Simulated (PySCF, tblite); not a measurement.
# C₂H₉F₂NSi₃: geometry, infrared bands and NMR shifts

Aim: predict the infrared bands and NMR shifts of C₂H₉F₂NSi₃ (`[H]/N=C\C(F)(F)[SiH2][SiH2][SiH3]`).

The runs use tblite 0.8.0 and PySCF 2.14.0, with density-fitted response routines of our own; the level of theory stands in each step. All values are computed, except where a source is named. Atoms are numbered from 0 throughout.

### Step 1. Starting geometry

17 atoms, charge 0, multiplicity 1; geometry from: force field or distance geometry start.

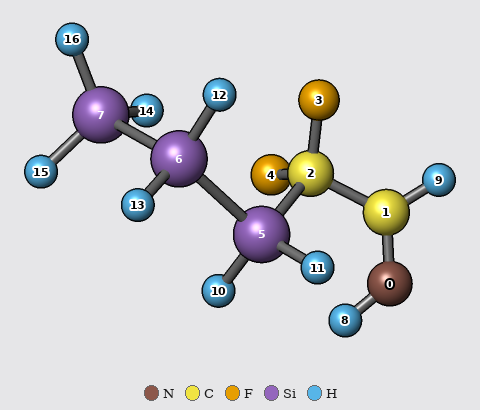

As it starts; nitrogen brown, carbon yellow, fluorine amber, silicon purple, hydrogen blue, atoms numbered.

### Step 2. Geometry optimisation with GFN2-xTB

Job settings and geometry (Å):

```
{"job": {"kind": "relax", "xc": "GFN2-xTB", "basis": "xTB"}, "charge": 0, "multiplicity": 1}
N     -3.075700    -0.559300    -0.903100
C     -2.607800    -0.724000     0.254100
C     -1.112000    -0.738200     0.469400
F     -0.790600    -0.496800     1.783100
F     -0.583400    -1.940700     0.064200
Si    -0.520900     0.655500    -0.661900
Si     1.384800     1.424300     0.231400
Si     2.779300    -0.327600     0.294400
H     -2.538600    -0.417300    -1.762800
H     -3.306900    -0.867800     1.085800
H     -0.203300    -0.000100    -1.943700
H     -1.551500     1.682300    -0.762700
H      1.142000     1.950900     1.612900
H      1.903500     2.504400    -0.644600
H      1.922000    -1.508700     0.481100
H      3.435300    -0.365200    -1.012300
H      3.716800    -0.259700     1.404700
```

Started as:

```
> OMP_NUM_THREADS=1 python probes_run.py task.json out
```

This one command runs all jobs of the session in turn.

**Question.** This job is followed by: GFN2-xTB harmonic vibrations, gas phase; GIAO PBE0/pcSseg-1 NMR shielding, non-relativistic, gas phase. Predict these results of the whole session: strongest single infrared mode (GFN2-xTB); zero-point energy (GFN2-xTB); 13C shifts against TMS (PBE0/pcSseg-1); 1H shifts against TMS (PBE0/pcSseg-1, means over atoms taken as alike); 15N shifts against NH3 (PBE0/pcSseg-1); 19F shifts against CFCl3 (PBE0/pcSseg-1, means over atoms taken as alike); 29Si shifts against TMS (PBE0/pcSseg-1).

As calculated:

| quantity | value |
| --- | --- |
| strongest single infrared mode (GFN2-xTB) | 612 cm⁻¹, 617 km/mol |
| zero-point energy (GFN2-xTB) | 61.2 kcal/mol |
| 13C shifts against TMS (PBE0/pcSseg-1) | 172.1, 131.4 ppm |
| 1H shifts against TMS (PBE0/pcSseg-1, means over atoms taken as alike) | 11.41, 8.24, 3.99, 3.73, 3.50 ppm |
| 15N shifts against NH3 (PBE0/pcSseg-1) | 359.6 ppm |
| 19F shifts against CFCl3 (PBE0/pcSseg-1, means over atoms taken as alike) | -138.2 ppm |
| 29Si shifts against TMS (PBE0/pcSseg-1) | -59.9, -109.5, -133.1 ppm |

In words: The optimisation took 196 steps and gained 0.840 eV; among the close pairs (by a distance rule), Si6–Si7 changed most, from 2.240 to 2.329 Å. All 45 modes are real, so the xTB geometry is a minimum. The strongest single mode, at 612 cm⁻¹, has its largest shares on H11, H13 and H12 (the list is cut at 3 atoms). Unscaled tight-binding wavenumbers are off by several per cent, some by more. Its intensities can rank the bands wrongly. At PBE0/pcSseg-1: The largest span, 709 ppm, is at N0, where the paramagnetic term is -414 ppm.

Wall times with 17 atoms in the input: PBE0/pcSseg-1 NMR shielding in PySCF, 65 s, on one thread of Arm Neoverse N1. The hosts were shared, so the times are rough.
